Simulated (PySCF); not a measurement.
## Frequency calculation, with input and output: MoOBr

- system: MoOBr, multiplicity 2
- method: UKS-based PBE0, Mo def2-TZVP with ECP28, O def2-TZVP, Br def2-TZVP; non-relativistic Hamiltonian with a scalar-relativistic core potential; density fitting (PySCF 2.14.0)

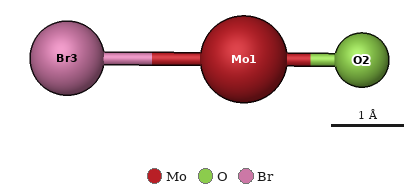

The input geometry (ball-and-stick view, seen on its broad side; atoms are numbered from 1 in the order of the input). Sticks mark near contacts. Bond lengths as drawn: Br–Mo 2.49 Å and Mo–O 1.66 Å.

**Input**
```python
from pyscf import gto, scf, dft
mol = gto.M(atom='''
Mo     0.000000    -0.000000    -0.881393
O     -0.000000     0.000000    -2.544597
Br     0.000000    -0.000000     1.609090''',
    basis={'Mo': 'def2-TZVP', 'O': 'def2-TZVP', 'Br': 'def2-TZVP'},
    ecp={'Mo': 'def2-TZVP'},
    charge=0, spin=1)
mf = dft.UKS(mol, xc='PBE0')
mf.grids.atom_grid = (75, 302)
aux = {'Mo': 'def2-universal-JKFIT', 'O': 'def2-universal-JKFIT', 'Br': 'def2-universal-JKFIT'}
mf = mf.density_fit(auxbasis=aux)
mf.conv_tol = 1e-09
mf.diis_space = 10
mf.max_cycle = 60
mf.verbose = 4
mf.kernel()
```

The script is an equivalent of the set-up of the self-consistent field. The run itself was carried out by a driver, which started from the orbitals of the step before it where there was one and computed the further properties.

Run on 4 threads of Arm Neoverse V1, 24 GiB of memory available, shared host.

Launch command:
```bash
OMP_NUM_THREADS=4 python axn.py task.json out
```

**Output**
```
init E= -2717.24775514872
  alpha nocc = 29  HOMO = -0.251752738030509  LUMO = -0.0987726353352987
  beta  nocc = 28  HOMO = -0.247290842989752  LUMO = -0.107885815962146
  HOMO = -0.24729084299  LUMO = -0.107885815962  gap/eV = 3.79340
cycle= 1 E= -2717.24775514872  delta_E=    0  |g|= 1.61e-05  |ddm|= 1.77e-05
  alpha nocc = 29  HOMO = -0.251754073733657  LUMO = -0.0987749019998052
  beta  nocc = 28  HOMO = -0.247292693672643  LUMO = -0.10788650546191
  HOMO = -0.247292693673  LUMO = -0.107886505462  gap/eV = 3.79344
cycle= 2 E= -2717.24775514775  delta_E= 9.68e-10  |g|= 5.52e-05  |ddm|= 3.25e-05
  alpha nocc = 29  HOMO = -0.251752356890132  LUMO = -0.0987724595940663
  beta  nocc = 28  HOMO = -0.247290661412829  LUMO = -0.10788540383475
  HOMO = -0.247290661413  LUMO = -0.107885403835  gap/eV = 3.79341
cycle= 3 E= -2717.24775514891  delta_E= -1.16e-09  |g|= 4.13e-06  |ddm|= 2.38e-05
  alpha nocc = 29  HOMO = -0.251752825833694  LUMO = -0.0987729918773441
  beta  nocc = 28  HOMO = -0.247291187366889  LUMO = -0.107885745503158
  HOMO = -0.247291187367  LUMO = -0.107885745503  gap/eV = 3.79342
cycle= 4 E= -2717.24775514894  delta_E= -3.18e-11  |g|= 2.88e-06  |ddm|= 5.57e-06
  alpha nocc = 29  HOMO = -0.251752942239544  LUMO = -0.0987731767069078
  beta  nocc = 28  HOMO = -0.247291406892744  LUMO = -0.10788581493028
  HOMO = -0.247291406893  LUMO = -0.10788581493  gap/eV = 3.79342
Extra cycle  E= -2717.24775514902  delta_E= -7.73e-11  |g|= 2.99e-06  |ddm|= 1.4e-05
converged SCF energy = -2717.24775514902  <S^2> = 1.5334096  2S+1 = 2.6708872
```

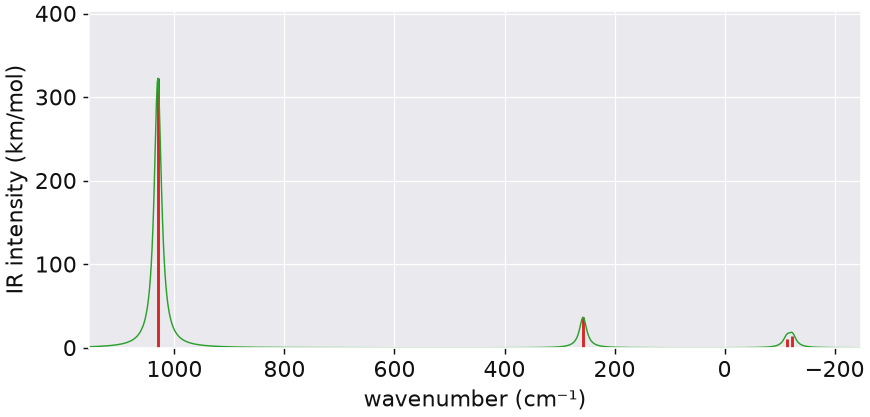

Harmonic infrared spectrum, unscaled: sticks (degenerate modes added up, dark ones marked on the axis) with a Lorentzian envelope of 16 cm⁻¹ full width, scaled to the tallest stick; imaginary modes are drawn at negative wavenumbers. 4 modes from 123i to 1030 cm⁻¹, 2 imaginary beyond 8i (123i, 113i cm⁻¹): not a minimum. The strongest line is at 1030 cm⁻¹ (323 km/mol). All modes, in cm⁻¹ (km/mol): 123i (13.8), 113i (11.1), 257 (37), 1030 (323). The two bends of a linear molecule should be equal; they aren't, because the electronic state found breaks the axial symmetry.

**Summary**

- outcome: converged
- total energy: −2717.247755 hartree
- ⟨S²⟩: 1.533
- zero-point energy: 0.002933 hartree
- dipole moment: 0.41 D
- wavenumbers, lowest and highest: 123i and 1030 cm⁻¹
- wall time: 55 s (CPU time 3 min)
- peak memory: 1.1 GiB

**Notes**

Checks after the run noted: the SCF density has lower symmetry than the nuclear frame; spin contamination. ⟨S²⟩ is 1.53 against 0.75 for a pure state: the solution is spin-contaminated.
